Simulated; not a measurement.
# Os-Ru-Os stack of (111) layers: phonons along a line and the smearing

Does Os-Ru-Os stack of (111) layers have a Kohn anomaly or a soft branch that a wide smearing hides? The first relaxation steps of the session are not shown, so no cell shown is the starting entry, unless a step says so.

Method: DFT LDA, scalar-relativistic, plane waves, PAW; PAW set soft_1.

## 1. The cell after earlier relaxation steps

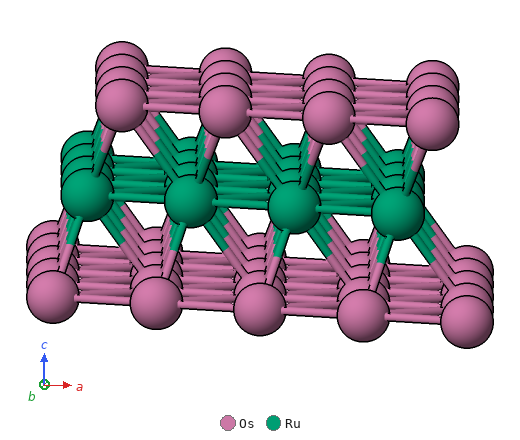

The cell as given, nearly edge on (osmium pink, ruthenium teal). 4×4×1 cells are drawn. Some periodic images of atoms are drawn too.

The cell holds 3 atoms: 2 Os and 1 Ru. Cell: a = 2.632 Å, b = 2.632 Å, c = 32.529 Å, α = 90.0°, β = 90.0°, γ = 120.0°. Vacuum lies along c.

## 2. Relaxing tightly for phonons

Phonons are second derivatives about the minimum, so the remaining forces must be small: the thresholds are tightened. Earlier relaxation steps are not shown.

Contents of input.yaml:

```yaml
crystal:
  lattice:
    - [2.6324622817, 0.0, 0.0]
    - [-1.3162311408, 2.2797792104, 0.0]
    - [0.0, 0.0, 32.5290788497]
  atoms:
    - { symbol: Os, position: [0.0, 0.0, 0.1709737272] }
    - { symbol: Ru, position: [0.3333333333, 0.6666666667, 0.2361662325] }
    - { symbol: Os, position: [0.6666666667, 0.3333333333, 0.3013587379] }
  periodic: [true, true, false]
kpoints:
  mp_grid: { grid: [12, 12, 1] }
hamiltonian:
  xc: lda
  pseudopotentials: { kind: paw, paw: { folder: soft_1 }, xc_functional: pbe }
scf:
  occupations: { method: methfessel_paxton, width: 0.2 }
output:
  forces: true
  stress: true
  eigenvalues: true
  write_density: true
  write_potential: true
  elf: true
  volumetric_format: npy
relax:
  adjacent_minimum: "off"
  f_tol: 0.001
  max_steps: 60
  cell: { stress_2d_tol: 0.002 }
```

Command:

```sh
$ dft run input.yaml --threads 4 --pin off --max-ram 12288MiB --backend cpu --events-out ev --progress --plain --runs-dir out
```

Numbers of over 12 decimals in the logs are rounded to 6 here.

The log of the run:

```text
[the first part of the log is left out]
  E_paw        = -20946.856906  (= ΣΔE_a)
  E_vpaw       = -801.011512  (= ΣTr[D̂ρ^β])
  E_aug_tail   = 0.001460  (compensation charges beyond the density's cutoff)
  E_ewald      = 99627.962647
  E_core_change = 1.297330  (= ΣΔE_core)
  E_smearing   = 0.007214  (= −TS)
  E_closure    = -0.000000  (closes the sum)
  Σ components = -27994.724683   (vs F -27994.724683, Δ=0.00e0)
--- Forces (eV/Å), atoms counted from 1 ---
  atom   1  Os     0.00000000     0.00000000     0.00000481
  atom   2  Ru    -0.00000000     0.00000000     0.00000000
  atom   3  Os     0.00000000    -0.00000000    -0.00000481
  max |Σ_I F_I| component: 4.63e-18 eV/Å
--- 2D stress c σ (N/m, compression-positive) ---
        0.000109       0.000000      -0.000000
        0.000000       0.000109      -0.000000
       -0.000000      -0.000000       0.000000
  P = ½ c Tr σ = 0.0001 N/m
--- Band table (eV; the first three rows and the last of 19) ---
  k-point 0: bands = ["-91.9497", "-91.9496", "-78.8605", "-51.4084", "-51.3081", "-50.7374", "-50.7374", "-50.7357", "-50.7357", "-48.8706", "-48.3640", "-48.3640", "-14.9066", "-13.9361", "-12.6933", "-8.8654", "-8.7554", "-8.7206", "-8.7206", "-8.3784", "-8.3784", "-7.9739", "-7.9739", "-6.6485", "-5.8712", "-5.8712", "-5.1248", "-4.6555", "-4.6555"]
  k-point 1: bands = ["-91.9433", "-91.9432", "-78.8505", "-51.3931", "-51.2997", "-50.8141", "-50.8127", "-50.7553", "-50.7533", "-48.8640", "-48.4300", "-48.3795", "-14.5961", "-13.6076", "-12.4278", "-9.2239", "-8.9414", "-8.8779", "-8.4946", "-8.2083", "-8.2028", "-8.0867", "-7.6968", "-7.0619", "-5.9859", "-5.9717", "-5.9310", "-4.6534", "-4.1632"]
  k-point 2: bands = ["-91.9259", "-91.9258", "-78.8228", "-51.3521", "-51.2770", "-51.0222", "-51.0161", "-50.8037", "-50.8010", "-48.8477", "-48.6077", "-48.4217", "-13.7725", "-12.7770", "-11.7719", "-9.8958", "-9.5501", "-9.0461", "-8.3968", "-8.1537", "-7.9303", "-7.7746", "-7.5446", "-6.8952", "-6.8924", "-5.9996", "-5.9007", "-4.7174", "-3.5987"]
  k-point 18: bands = ["-91.8420", "-91.8420", "-78.6890", "-51.5236", "-51.4949", "-51.4949", "-51.4936", "-51.1547", "-51.1547", "-49.0260", "-49.0260", "-48.7824", "-11.1633", "-11.1633", "-10.9320", "-9.9694", "-9.9694", "-8.7979", "-8.3060", "-8.2843", "-8.2797", "-8.2797", "-6.2328", "-6.2328", "-4.4375", "-4.4375", "-4.1558", "1.6676", "1.6676"]
--- Relaxed structure (5 steps of the walk, 4 accepted, 1 SCFs on fresh bases) ---
  F+E_penalty+E_count = -27994.72468316 eV   max|allowed force component| = 4.806e-6 eV/Å   (the final SCF, on the basis selected at the relaxed cell)
  cell:  # Å, volume = 195.2310 Å³
    - [2.632529, -2.8868254732723508e-11, 0]
    - [-1.316265, 2.279837, 0]
    - [0, 0, 32.5290788497]
  atoms:
    - { symbol: Os, position: [0, 0, 0.170995] }
    - { symbol: Ru, position: [0.333333, 0.666667, 0.236166] }
    - { symbol: Os, position: [0.666667, 0.333333, 0.301338] }
```

The job ended after 13 s (4 threads of Arm Neoverse V1, shared host; peak memory 0.53 GiB).

Little changed from the start: no atom moved by 0.005 Å and no cell edge by 0.1 %.

This step gave:

| Item | Value |
| --- | --- |
| metallic on mesh | yes |
| gap on the k-mesh | 0 eV |

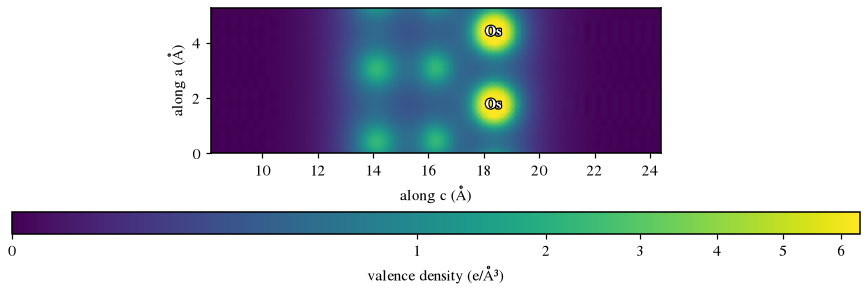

Valence density in the ca plane at fractional y = 0.333, with atoms of Os within 0.2 Å of it. It is the smooth field of the valence electrons, not physical close to the nuclei. The colour scale is stretched toward low values. The far vacuum is left out of the map.

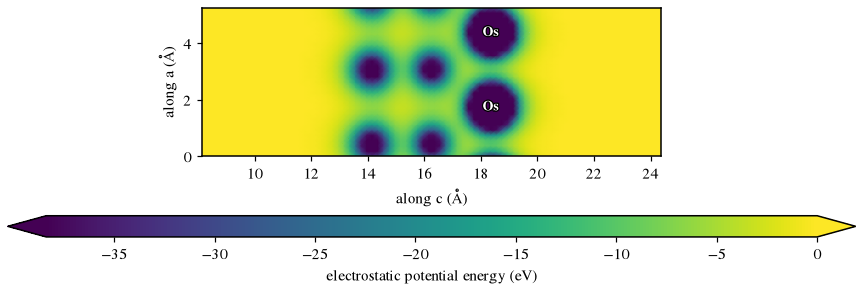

Electrostatic potential energy in the ca plane at fractional y = 0.333, with atoms of Os within 0.2 Å of it. With pseudopotentials it is smooth inside the atoms' cores, unlike the true potential. The far vacuum is left out of the map.

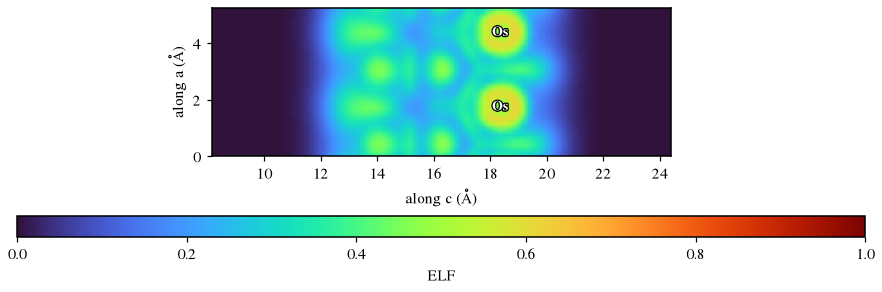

ELF in the ca plane at fractional y = 0.333, with atoms of Os within 0.2 Å of it. It is the smooth field of the valence electrons, not physical close to the nuclei. The far vacuum is left out of the map.

## 3. Wavevectors along a line: Fermi–Dirac smearing of 0.1 eV

The smearing blurs the Fermi surface that screens the phonons; a Fermi–Dirac width is an electronic temperature.

Contents of input.yaml:

```yaml
crystal:
  lattice:
    - [2.6325290245, 0.0, 0.0]
    - [-1.3162645122, 2.2798370114, 0.0]
    - [0.0, 0.0, 32.5290788497]
  atoms:
    - { symbol: Os, position: [0.0, 0.0, 0.1709947203] }
    - { symbol: Ru, position: [0.3333333333, 0.6666666667, 0.2361662325] }
    - { symbol: Os, position: [0.6666666667, 0.3333333333, 0.3013377447] }
  periodic: [true, true, false]
kpoints:
  mp_grid: { grid: [18, 18, 1] }
hamiltonian:
  xc: lda
  pseudopotentials: { kind: paw, paw: { folder: soft_1 }, xc_functional: pbe }
scf:
  occupations: { method: fermi_dirac, width: 0.1 }
output:
  eigenvalues: true
phonons:
  method: dfpt
  qpoints:
    - [0, 0, 0]
    - [0.166666667, 0.0, 0.0]
    - [0.333333333, 0.0, 0.0]
    - [0.5, 0.0, 0.0]
```

The log of the run:

```text
Warning: crystal.symmetry: narrowed to the stabiliser of the run's FFT grids — unitary ops 12 → 6. A phonons.method: dfpt run fills in the rows of the dynamical matrix that it does not solve by its symmetry operations, which is exact only for operations that map its FFT grids onto themselves: filled in by any other, the frequencies could depend on the order in which like atoms are typed, or, by more than the grids' own error, on where the crystal sits among the grids' points. Excluded: 6 operations. The run can therefore solve more perturbations, solve them on more k-points, or both, and cost more. [rest of the remark cut]
The run solves and reports these wavevectors of phonons.qpoints, in the list's order, at another value: [0.166666667, 0.0, 0.0] as [0.166667, 0.0, 0.0], [0.333333333, 0.0, 0.0] as [0.333333, 0.0, 0.0].
[...]
Crystal: 3 atoms, lattice volume = 195.231 Å³
Basis set: ecut = 420 eV, 3919 PW (Γ), exchange–correlation on 36×36×450 points (8 copies of the dense FFT grid, shifted against one another)
Bands: 29, of which v1, the nominal top of the filled ones, is band 24 counted from 1 (23 counted from 0)
Symmetry: 12 space group operations
k-points: 37 of 324 (irreducible under 6 space group operations, time reversal used)
[...]
SCF iter   1: F=—  HF=-27996.824942 eV  |F-HF|=—  |Δ(HF+E_count)|=         —  Δρ=6.18e-2  dr2=1.29e1  ethr=3.10e-3  ⟨swp⟩=16.4  Hψ=20701  notcnv=0  defer=23
automatic band count: the SCF goes on with 34 bands, as 29 were too few: the levels above may hold too much charge
[...]
SCF iter   2: F=—  HF=-27997.149487 eV  |F-HF|=—  |Δ(HF+E_count)|=   3.25e-1  Δρ=6.07e-2  dr2=1.03e1  ethr=3.10e-3  ⟨swp⟩=5.3  Hψ=4496  notcnv=0  defer=55
[...]
SCF iter  11: F=-27994.746901 eV  HF=-27994.746901 eV  |F-HF|=9.82e-11  |Δ(HF+E_count)|=  1.46e-10  Δρ=2.71e-8  dr2=1.82e-12  ethr=1.00e-12  ⟨swp⟩=27.3  Hψ=11796  notcnv=0
SCF 1 converged in 11 iterations: F = -27994.746901 eV  dr2 = 1.82e-12
[...]
NSCF: frozen V_eff on 37 k-points
WARN: eigensolver did not converge (k=29): 1 band(s) unlocked after 3 eigensolves, warm-restarted (20 sweeps on the last) at ethr=1.92e-12 eV (storage-precision floor; scheduled 1.00e-12 eV) (lowest unlocked band 33, counted from 0; max residual 9.35e-6 eV among the unlocked bands, 9.35e-6 eV over every band; other slots of this pass that fall short are told together in one closing line; warning suppressed until the next SCF loop or pass starts)
[...]
DFPT response loops at q = (0, 0, 0) (fractional): preconditioner auto → none (partly filled bands, converged f_vac=0.738); β = 0.50; Broyden in place of MSR1
[...]
SCF converged after 11 iterations
Free energy (F): -27994.746901 eV
[...]
Internal energy: -27994.658206 eV  (E = F + TS)
E sigma→0 (E₀):  -27994.702554 eV
Entropy (-TS):   -0.088695 eV (-29.565 meV/atom)
Fermi energy:    -5.684999 eV
[...]
--- Band table (eV; the first three rows and the last of 37) ---
  k-point 0: bands = [... 20 lower, -8.3721, -7.9825, -7.9825, -6.6375, -5.8501, -5.8501, -5.1140, -4.6486, ... 6 higher]
  k-point 1: bands = [... 20 lower, -8.2522, -8.0459, -7.8587, -6.8425, -5.9165, -5.9024, -5.5669, -4.6443, ... 6 higher]
  k-point 2: bands = [... 20 lower, -8.0798, -8.0764, -7.4928, -7.2737, -6.2948, -6.0012, -5.9640, -4.6554, ... 6 higher]
  k-point 36: bands = [... 20 lower, -8.2841, -8.2841, -6.2100, -6.2100, -4.4171, -4.4171, -4.1311, 1.6720, ... 6 higher]
  ° read free of the cell's end (the report's vacuum.weakly_bound_levels)
--- Phonons (Γ-DFPT): 6 representative perturbations + reference (Σ response iterations 31) ---
  ASR residual: 7.715e-4 → 0.000e0 eV/Å²; symmetrization residual: 4.852e-5 eV/Å²
  The last average, over the group as it would stand without the narrowing to the FFT grids, took up to 5.583e-6 eV/Å² of the zone centre's force constants
  ASR residual per site (eV/Å²): 4.07e-4 7.72e-4 4.03e-4
  Γ frequencies (cm⁻¹): 0.00 0.00 0.00 80.53 80.53 140.54 140.54 152.84 247.62
  non-analytic LO–TO correction: not included (Born effective charges unavailable; polar crystals: no LO–TO splitting at Γ)
--- Phonons (arbitrary-q DFPT): 4 explicit q-points ---
  q = [0, 0, 0] (of the zone-centre solve; hermiticity 5.39e-6, symmetrization 2.52e-11, taken by the last average 3.10e-7): -0.00 -0.00 0.00 80.53 80.53 140.54 140.54 152.84 247.62
  q = [0.166667, 0, 0] (6 solved perturbations in 1485 linear systems a pass and spin channel, the states on 324 of 324 k-point pairs; hermiticity 3.64e-6, symmetrization 2.95e-10, taken by the last average 6.87e-7): 55.87 76.46 104.65 125.23 138.25 151.05 167.70 206.90 238.32
[...]
sum rule: each row above includes the acoustic sum rule's correction from the zone centre's row sums; it moved no ω² by more than (1.44 cm⁻¹)²
```

The job ended after 14 min (4 threads; peak memory 3.6 GiB; 54 min of CPU time).

Each wavevector solved by linear response. The frequency by |q| along the line; 7 of 9 lines:

```csv
|q| along the line (Å⁻¹),mode 1 (cm⁻¹),mode 2 (cm⁻¹),mode 3 (cm⁻¹),mode 4 (cm⁻¹),mode 5 (cm⁻¹),mode 6 (cm⁻¹),mode 7 (cm⁻¹)
0.000,0,0,0,80.5,80.5,141,141
0.459,55.9,76.5,105,125,138,151,168
0.919,107,111,123,134,172,179,188
1.378,100,110,112,149,162,168,172
```

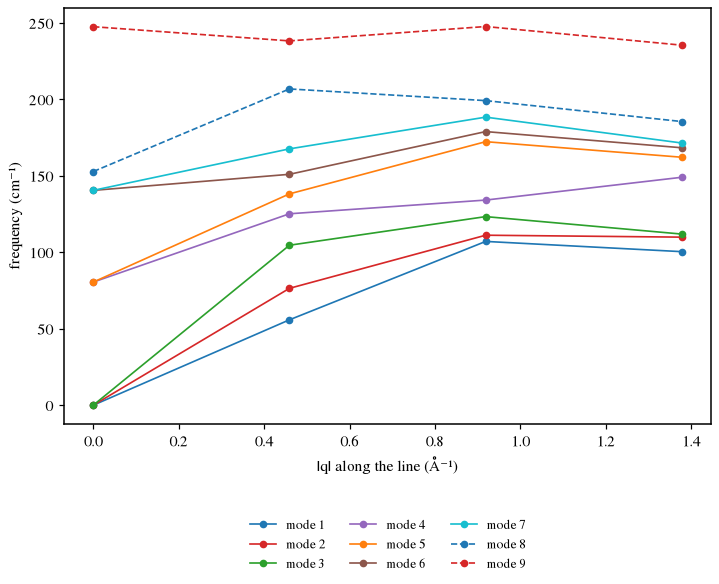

Frequency against |q| along the line.

## 4. Phonons along a line: Fermi–Dirac smearing of 0.25 eV

Each wavevector is solved by itself, so no interpolation smooths a dip of the branch.

Edit input.yaml of step 3 so:

```diff
@@ -16,3 +16,3 @@
 scf:
-  occupations: { method: fermi_dirac, width: 0.1 }
+  occupations: { method: fermi_dirac, width: 0.25 }
 output:
```

Wider smearing eases the sum over k-points of a metal but moves the result away from its zero-temperature value.

The log of the run:

```text
[...]
band count auto-derived: 32 (N_el = 48.0; filled up to band 24; 29 by the electrons, moments and atoms)
[...]
Crystal: 3 atoms, lattice volume = 195.231 Å³
Basis set: ecut = 420 eV, 3919 PW (Γ), exchange–correlation on 36×36×450 points (8 copies of the dense FFT grid, shifted against one another)
Bands: 32, of which v1, the nominal top of the filled ones, is band 24 counted from 1 (23 counted from 0)
Symmetry: 12 space group operations
k-points: 37 of 324 (irreducible under 6 space group operations, time reversal used)
[...]
SCF iter   1: F=—  HF=-27997.022976 eV  |F-HF|=—  |Δ(HF+E_count)|=         —  Δρ=6.03e-2  dr2=1.21e1  ethr=3.10e-3  ⟨swp⟩=14.5  Hψ=9821  notcnv=0
[...]
SCF iter  11: F=-27994.998149 eV  HF=-27994.998149 eV  |F-HF|=3.42e-10  |Δ(HF+E_count)|=  4.00e-11  Δρ=3.46e-8  dr2=2.13e-12  ethr=1.00e-12  ⟨swp⟩=20.5  Hψ=10847  notcnv=0
SCF 1 converged in 11 iterations: F = -27994.998149 eV  dr2 = 2.13e-12
[...]
SCF converged after 11 iterations
Free energy (F): -27994.998149 eV
[...]
Internal energy: -27994.383988 eV  (E = F + TS)
E sigma→0 (E₀):  -27994.691068 eV
Entropy (-TS):   -0.614161 eV (-204.720 meV/atom)
Fermi energy:    -5.654723 eV
[...]
--- Band table (eV; the first three rows and the last of 37) ---
  k-point 0: bands = [... 20 lower, -8.3822, -7.9858, -7.9858, -6.6526, -5.8661, -5.8661, -5.1324, -4.6764, ... 4 higher]
  k-point 1: bands = [... 20 lower, -8.2675, -8.0502, -7.8621, -6.8591, -5.9326, -5.9183, -5.5865, -4.6717, ... 4 higher]
  k-point 2: bands = [... 20 lower, -8.0913, -8.0872, -7.4962, -7.2925, -6.3140, -6.0163, -5.9812, -4.6821, ... 4 higher]
  k-point 36: bands = [... 20 lower, -8.2911, -8.2911, -6.2278, -6.2278, -4.4392, -4.4392, -4.1470, 1.6603, ... 4 higher]
[...]
ASR residual: 1.638e-3 → 0.000e0 eV/Å²; symmetrization residual: 4.402e-5 eV/Å²
[...]
ASR residual per site (eV/Å²): 1.64e-3 3.47e-4 1.64e-3
  Γ frequencies (cm⁻¹): 0.00 0.00 0.00 78.68 78.68 137.49 137.49 149.68 241.21
[...]
--- Phonons (arbitrary-q DFPT): 4 explicit q-points ---
[...]
```

Run time: 15 min. Hardware: 4 threads; peak memory 3.6 GiB.

Each wavevector solved by linear response. Frequency against |q| along the line; 7 of 9 lines:

```csv
|q| along the line (Å⁻¹),mode 1 (cm⁻¹),mode 2 (cm⁻¹),mode 3 (cm⁻¹),mode 4 (cm⁻¹),mode 5 (cm⁻¹),mode 6 (cm⁻¹),mode 7 (cm⁻¹)
0.000,0,0,0,78.7,78.7,137,137
0.459,55.3,76.8,103,123,136,148,161
0.919,109,111,122,133,174,178,182
1.378,103,112,114,150,167,171,182
```

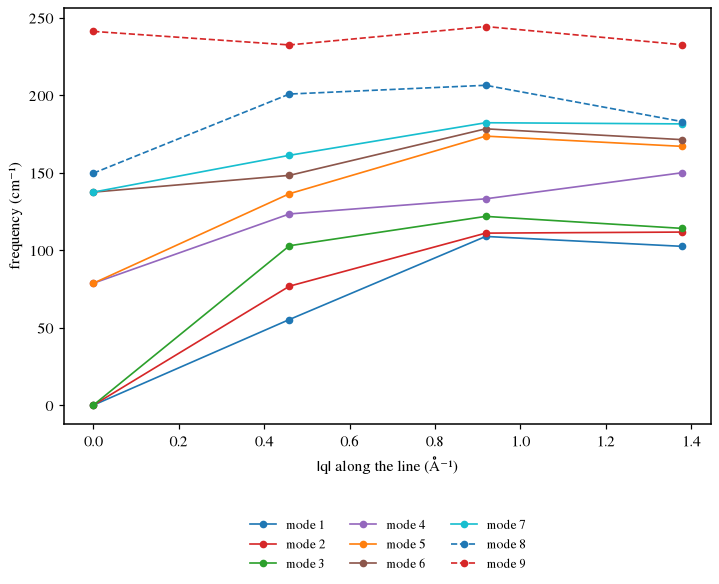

Frequency against |q| along the line.

Against step 3 (now smearing width 0.25 eV), the free energy moves by -83.7 meV an atom.

(Continued in part 2 of 2.)

[Logs are printed without paths, hosts, clocks, repeated set-up lines and the standing remarks that a program may print on its own settings, such as how far it seeks lower states.]

[Hosts, paths, dates, database ids (printed as entryN), source tags and the programs' standing remarks are cut or masked in the printed files.]
